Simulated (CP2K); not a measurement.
# C4H12N+ (tetramethylammonium) at BLYP-D3(BJ)/DZVP-MOLOPT-SR-GTH (core potential)

Aim: the energy change on altering one bond length of C4H12N+ (tetramethylammonium) at BLYP-D3(BJ)/DZVP-MOLOPT-SR-GTH (core potential), from 2 runs. 

Program for the calculation: CP2K 2026.2.

### Step 1. Starting point

C4H12N+ has 17 atoms, charge +1, and is taken as a singlet. SMILES: `C[N+](C)(C)C`. Geometry: relaxed at PBE0-D4/def2-TZVP.

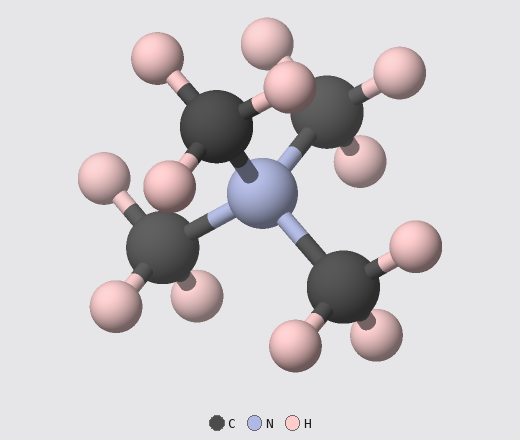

Viewed from a chosen angle; carbon dark grey, nitrogen light blue, hydrogen pink.

### Step 2. The energy at BLYP-D3(BJ)/DZVP-MOLOPT-SR-GTH (core potential)

Contents of molecule.xyz:

```xyz
17

C     -0.234050     0.553880    -1.362890
N      0.000000     0.000000     0.000000
C      1.350380     0.409550     0.477270
C     -0.079970    -1.486730    -0.047740
C     -1.036350     0.523300     0.933360
H     -0.172930     1.639870    -1.318530
H      0.526810     0.165700    -2.037800
H     -1.222700     0.250490    -1.702900
H      1.512860    -0.000060     1.472720
H      1.399290     1.496580     0.509740
H      2.100630     0.023780    -0.210770
H      0.091340    -1.882340     0.951870
H      0.680870    -1.860010    -0.731020
H     -1.069090    -1.776580    -0.398080
H     -0.857060     0.114230     1.926140
H     -2.019010     0.218740     0.577400
H     -0.971000     1.609600     0.961230
```

Contents of qs.inp:

```
&GLOBAL
  PROJECT qs
  RUN_TYPE ENERGY
  PRINT_LEVEL MEDIUM
&END GLOBAL

&FORCE_EVAL
  METHOD QUICKSTEP
  &DFT
    BASIS_SET_FILE_NAME BASIS_MOLOPT
    POTENTIAL_FILE_NAME GTH_POTENTIALS
    CHARGE 1
    # Quickstep
    &QS
      METHOD GPW
      EPS_DEFAULT 1.0E-10
    &END QS
    &MGRID
      CUTOFF 400
      REL_CUTOFF 50
      NGRIDS 4
    &END MGRID
    &POISSON
      PERIODIC NONE
      POISSON_SOLVER MULTIPOLE
    &END POISSON
    # SCF settings
    &SCF
      SCF_GUESS ATOMIC
      EPS_SCF 1.0E-06
      MAX_SCF 30
      &OT
        MINIMIZER DIIS
        PRECONDITIONER FULL_ALL
      &END OT
      &OUTER_SCF
        EPS_SCF 1.0E-06
        MAX_SCF 8
      &END OUTER_SCF
    &END SCF
    &XC
      &XC_FUNCTIONAL BLYP
      &END XC_FUNCTIONAL
      &VDW_POTENTIAL
        POTENTIAL_TYPE PAIR_POTENTIAL
        &PAIR_POTENTIAL
          TYPE DFTD3(BJ)
          PARAMETER_FILE_NAME dftd3.dat
          REFERENCE_FUNCTIONAL BLYP
          R_CUTOFF 15
        &END PAIR_POTENTIAL
      &END VDW_POTENTIAL
    &END XC
    # extra output
    &PRINT
      &MOMENTS
        PERIODIC F
        REFERENCE COM
        MAX_MOMENT 1
      &END MOMENTS
      &MO_CUBES
        NLUMO 5
        NHOMO -1
        WRITE_CUBE F
      &END MO_CUBES
      &HIRSHFELD OFF
      &END HIRSHFELD
    &END PRINT
  &END DFT
  &SUBSYS
    &CELL
      ABC 11.1 10.5 11
      PERIODIC NONE
    &END CELL
    &TOPOLOGY
      COORD_FILE_NAME molecule.xyz
      COORD_FILE_FORMAT XYZ
      &CENTER_COORDINATES
      &END CENTER_COORDINATES
    &END TOPOLOGY
    &KIND C
      BASIS_SET DZVP-MOLOPT-SR-GTH-q4
      POTENTIAL GTH-BLYP-q4
    &END KIND
    &KIND N
      BASIS_SET DZVP-MOLOPT-SR-GTH-q5
      POTENTIAL GTH-BLYP-q5
    &END KIND
    &KIND H
      BASIS_SET DZVP-MOLOPT-SR-GTH-q1
      POTENTIAL GTH-BLYP-q1
    &END KIND
  &END SUBSYS
&END FORCE_EVAL
```

The run is started by

```console
OMP_NUM_THREADS=1 cp2k.psmp -i qs.inp > qs.out 2>&1
```

Log, shortened:

```text
CP2K| version string:                                       CP2K version 2026.2
[...]
 GLOBAL| Method name                                                        CP2K
[...]
 GLOBAL| Run type                                                         ENERGY
[...]
 DFT| Spin restricted Kohn-Sham (RKS) calculation                            RKS
 DFT| Multiplicity                                                             1
[...]
 DFT| Charge                                                                   1
[...]
 FUNCTIONAL| BECKE88:
 FUNCTIONAL| LYP:
[...]
 QS| Method:                                                                 GPW
[...]
 QS| Density cutoff [a.u.]:                                                200.0
[...]
 QS| Relative density cutoff [a.u.]:                                        25.0
[...]
                             - Atoms:                                         17
[...]
                             - Spherical basis functions:                    125
[...]
 Number of electrons:                                                         32
[...]
     1 OT DIIS     0.15E+00    1.1     0.15705540       -35.2412693337 -3.52E+01
[...]
     3 OT DIIS     0.15E+00    1.2     0.00000069       -39.5046549333 -2.11E-10
  *** SCF run converged in     3 steps ***
[...]
  Overlap energy of the core charge distribution:               0.00000380675173
  Self energy of the core charge distribution:                -95.26104812394424
  Core Hamiltonian energy:                                     30.28554893894282
  Hartree energy:                                              39.03300567482154
  Exchange-correlation energy:                                -13.53384978219747
  Dispersion energy:                                           -0.02831544764165
  Total energy:                                               -39.50465493326725
[...]
                     Mulliken Population Analysis
 #  Atom  Element  Kind  Atomic population                           Net charge
       1     C        1          4.112190                             -0.112190
       2     N        2          4.597291                              0.402709
       3     C        1          4.112254                             -0.112254
       4     C        1          4.112334                             -0.112334
       5     C        1          4.112202                             -0.112202
       6     H        3          0.912770                              0.087230
       7     H        3          0.912845                              0.087155
       8     H        3          0.912801                              0.087199
       9     H        3          0.912788                              0.087212
      10     H        3          0.912766                              0.087234
      11     H        3          0.912856                              0.087144
      12     H        3          0.912827                              0.087173
[...]
  Dipole moment [Debye]
    X= -0.1358773E-02 Y=  0.1914689E-02 Z=  0.8761092E-03  Total=      0.0025060
[...]
 HOMO - LUMO gap [eV] :   10.811498
 ENERGY| Total FORCE_EVAL ( QS ) energy [hartree]            -39.504654933267254
[...]
```

Wall time 42 s (1 thread of Arm Neoverse V2, shared host); peak memory 0.96 GiB.

### Step 3. The distorted shape at the same level

Contents of gas.inp:

```
&GLOBAL
 PROJECT_NAME gas
 RUN_TYPE ENERGY
 PRINT_LEVEL MEDIUM
&END GLOBAL
&FORCE_EVAL
 METHOD QUICKSTEP
 &DFT
  BASIS_SET_FILE_NAME BASIS_MOLOPT
  POTENTIAL_FILE_NAME GTH_POTENTIALS
  CHARGE 1
  MULTIPLICITY 1
  # Quickstep
  &QS
   METHOD GPW
   EPS_DEFAULT 1.0E-10
  &END QS
  # real-space grids
  &MGRID
   CUTOFF 400
   REL_CUTOFF 50
   NGRIDS 4
  &END MGRID
  &POISSON
   PERIODIC NONE
   POISSON_SOLVER MULTIPOLE
  &END POISSON
  # SCF settings
  &SCF
   SCF_GUESS ATOMIC
   EPS_SCF 1.0E-06
   MAX_SCF 150
   ADDED_MOS 10
   &DIAGONALIZATION
    ALGORITHM STANDARD
   &END DIAGONALIZATION
   &MIXING
    METHOD BROYDEN_MIXING
    ALPHA 0.3
    NBUFFER 8
   &END MIXING
  &END SCF
  &XC
   &XC_FUNCTIONAL BLYP
   &END XC_FUNCTIONAL
   &VDW_POTENTIAL
    POTENTIAL_TYPE PAIR_POTENTIAL
    &PAIR_POTENTIAL
     TYPE DFTD3(BJ)
     PARAMETER_FILE_NAME dftd3.dat
     REFERENCE_FUNCTIONAL BLYP
     R_CUTOFF 15
    &END PAIR_POTENTIAL
   &END VDW_POTENTIAL
  &END XC
  # extra output
  &PRINT
   &MOMENTS
    PERIODIC F
    REFERENCE COM
    MAX_MOMENT 1
   &END MOMENTS
   &MO ON
    ENERGIES T
    OCCUPATION_NUMBERS T
    NDIGITS 6
    &EACH
     QS_SCF 0
    &END EACH
    ADD_LAST NUMERIC
   &END MO
   &HIRSHFELD OFF
   &END HIRSHFELD
  &END PRINT
 &END DFT
 # atoms, cell and kinds
 &SUBSYS
  # vacuum box
  &CELL
   ABC [angstrom] 11.3 10.5 11
   PERIODIC NONE
  &END CELL
  &COORD
   C     -0.436614     0.492445    -1.434483
   N     -0.202564    -0.061435    -0.071593
   C      1.350380     0.409550     0.477270
   C     -0.282534    -1.548165    -0.119333
   C     -1.238914     0.461865     0.861767
   H     -0.375494     1.578435    -1.390123
   H      0.324246     0.104265    -2.109393
   H     -1.425264     0.189055    -1.774493
   H      1.512860    -0.000060     1.472720
   H      1.399290     1.496580     0.509740
   H      2.100630     0.023780    -0.210770
   H     -0.111224    -1.943775     0.880277
   H      0.478306    -1.921445    -0.802613
   H     -1.271654    -1.838015    -0.469673
   H     -1.059624     0.052795     1.854547
   H     -2.221574     0.157305     0.505807
   H     -1.173564     1.548165     0.889637
  &END COORD
  &TOPOLOGY
   &CENTER_COORDINATES
   &END CENTER_COORDINATES
  &END TOPOLOGY
  &KIND C
   BASIS_SET DZVP-MOLOPT-SR-GTH-q4
   POTENTIAL GTH-BLYP-q4
  &END KIND
  &KIND N
   BASIS_SET DZVP-MOLOPT-SR-GTH-q5
   POTENTIAL GTH-BLYP-q5
  &END KIND
  &KIND H
   BASIS_SET DZVP-MOLOPT-SR-GTH-q1
   POTENTIAL GTH-BLYP-q1
  &END KIND
 &END SUBSYS
&END FORCE_EVAL
```

The run is started by

```console
OMP_NUM_THREADS=1 cp2k.psmp gas.inp > gas.out
```

Log, shortened:

```text
CP2K| version string:                                       CP2K version 2026.2
[...]
 GLOBAL| Method name                                                        CP2K
[...]
 GLOBAL| Run type                                                         ENERGY
[...]
 DFT| Spin restricted Kohn-Sham (RKS) calculation                            RKS
 DFT| Multiplicity                                                             1
[...]
 DFT| Charge                                                                   1
[...]
 FUNCTIONAL| BECKE88:
 FUNCTIONAL| LYP:
[...]
 QS| Method:                                                                 GPW
[...]
 QS| Density cutoff [a.u.]:                                                200.0
[...]
 QS| Relative density cutoff [a.u.]:                                        25.0
[...]
                             - Atoms:                                         17
[...]
                             - Spherical basis functions:                    125
[...]
 Number of electrons:                                                         32
[...]
     1 NoMix/Diag. 0.30E+00    1.1     0.77515778       -37.4571520842 -3.75E+01
[...]
    21 Broy./Diag. 0.30E+00    1.5     0.00000086       -39.4943949700  2.59E-06
  *** SCF run converged in    21 steps ***
[...]
  Overlap energy of the core charge distribution:               0.00000380554452
  Self energy of the core charge distribution:                -95.26104812394424
  Core Hamiltonian energy:                                     30.01995263811260
  Hartree energy:                                              39.23036745587302
  Exchange-correlation energy:                                -13.45625405450972
  Dispersion energy:                                           -0.02741669111439
  Total energy:                                               -39.49439497003821
[...]
  Dipole moment [Debye]
    X=  0.3541780E+00 Y=  0.1099868E+00 Z=  0.1261344E+00  Total=      0.3917257
 ENERGY| Total FORCE_EVAL ( QS ) energy [hartree]            -39.494394970038208
[...]
```

It took 32 s on 1 thread of Arm Neoverse V2, shared host; peak memory 1.7 GiB.

### Step 4. Outcome

Level: BLYP-D3(BJ)/DZVP-MOLOPT-SR-GTH (core potential).

| quantity | value |
| --- | --- |
| first shape: total energy | -39.50465 Eh |
| first shape: HOMO energy | -14.46 eV |
| first shape: LUMO energy | -3.65 eV |
| first shape: HOMO–LUMO gap | 10.81 eV |
| first shape: dispersion energy | -74.34 kJ/mol |
| distorted shape: total energy | -39.49439 Eh |
| distorted shape: HOMO energy | -13.93 eV |
| distorted shape: LUMO energy | -5.22 eV |
| distorted shape: HOMO–LUMO gap | 8.70 eV |
| distorted shape: dispersion energy | -71.98 kJ/mol |
| energy change with the N2–C3 bond stretched from 1.490 to 1.713 Å | 0.279 eV |

With the N2–C3 bond stretched from 1.490 to 1.713 Å the energy rises by 0.28 eV (6.4 kcal/mol). The first shape isn't relaxed at this level, so the change isn't measured from a minimum.
